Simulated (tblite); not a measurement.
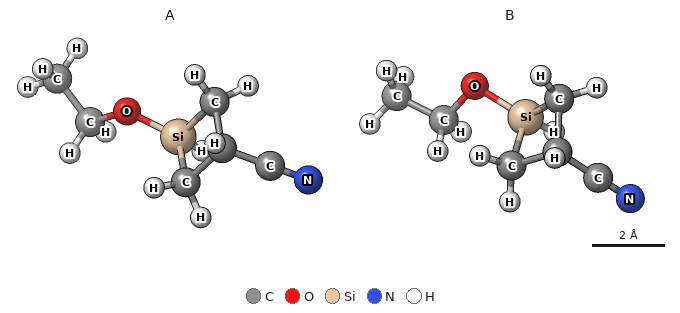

Two geometries of C₆H₁₁NOSi, drawn at one scale. One is the start of a relaxation, the other its converged end. Style: ball-and-stick. Shown at a tilt.

All numbers below come from GFN2-xTB geometry optimisation, gas phase (tblite 0.8.0). 

> Which one is relaxed?

Structure A is the relaxed one. Over 96 geometry steps the energy falls by 0.845 eV. The largest move after the best rigid fit is that of an H atom, 1.14 Å. Largest moves by element: H 1.14 Å, N 1.10 Å, O 0.75 Å, C 0.70 Å, Si 0.58 Å. Among the contacts that change: O–Si 1.711 → 1.612 Å, C–Si 1.849 → 1.913 Å, C–C 1.521 → 1.550 Å, C–C 1.461 → 1.433 Å. Bond angles that change, for instance: C–O–Si 104.9° → 130.6°, O–Si–C 110.4° → 119.6°, O–Si–C 117.8° → 110.1°. Among other motions, torsion angles change about O–Si by about 35°, C–O by about 20°. Cost: 1.5 s on 1 thread of Arm Neoverse N1, with other jobs on the host.
